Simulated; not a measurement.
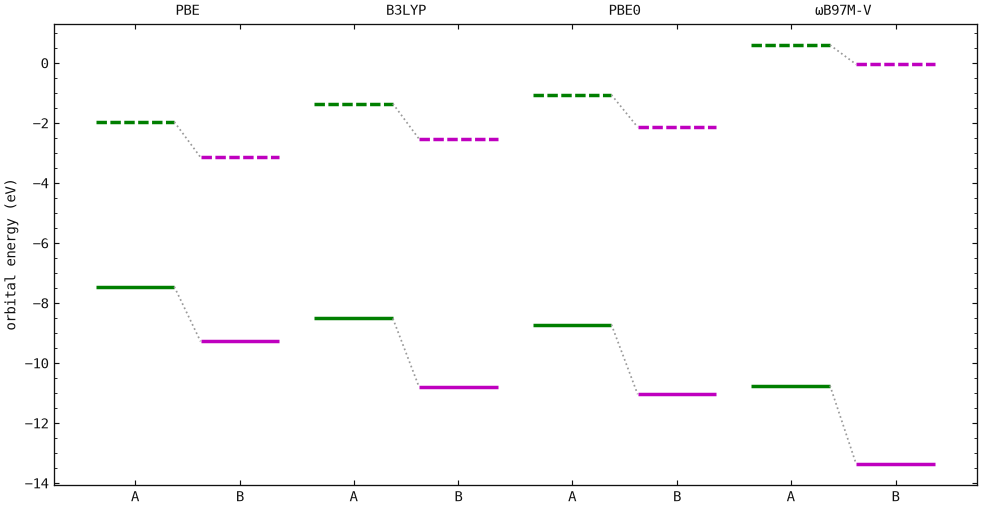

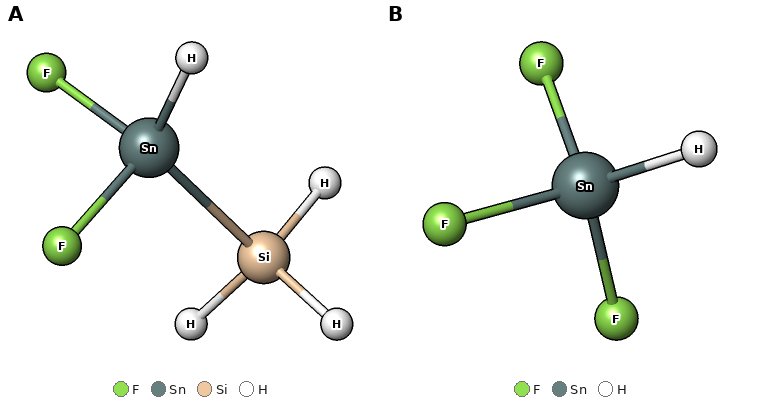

One change: A, SnSiH₄F₂ (SMILES [F][SnH]([F])[SiH3]), becomes B, SnHF₃ (SMILES [F][SnH]([F])[F]). SiH₃ on Sn is replaced by F. HOMO (solid) and LUMO (dashed) computed in def2-TZVPP at PBE0-D4/def2-TZVP geometries, both minima by their frequencies, gas phase. Empty levels above zero depend strongly on the basis.

What does the change do to HOMO and LUMO?

PBE: the HOMO falls by 1.82 eV, the LUMO falls by 1.18 eV, and the separation goes from 5.49 to 6.13 eV. B3LYP: the HOMO falls by 2.29 eV, the LUMO falls by 1.18 eV, and the separation goes from 7.16 to 8.26 eV. PBE0: the HOMO falls by 2.32 eV, the LUMO falls by 1.08 eV, and the separation goes from 7.66 to 8.90 eV. ωB97M-V: the HOMO falls by 2.62 eV, the LUMO falls by 0.65 eV, and the separation goes from 11.35 to 13.32 eV.

Do the functionals agree on the effect?

They agree on the direction for both levels; the HOMO shift lies between −2.62 and −1.82 eV and the LUMO shift between −1.18 and −0.65 eV, while the separations themselves differ by up to 7.2 eV between functionals.

Caveats: core potentials past krypton; spin-orbit coupling is left out, and with Sn it can shift these values.
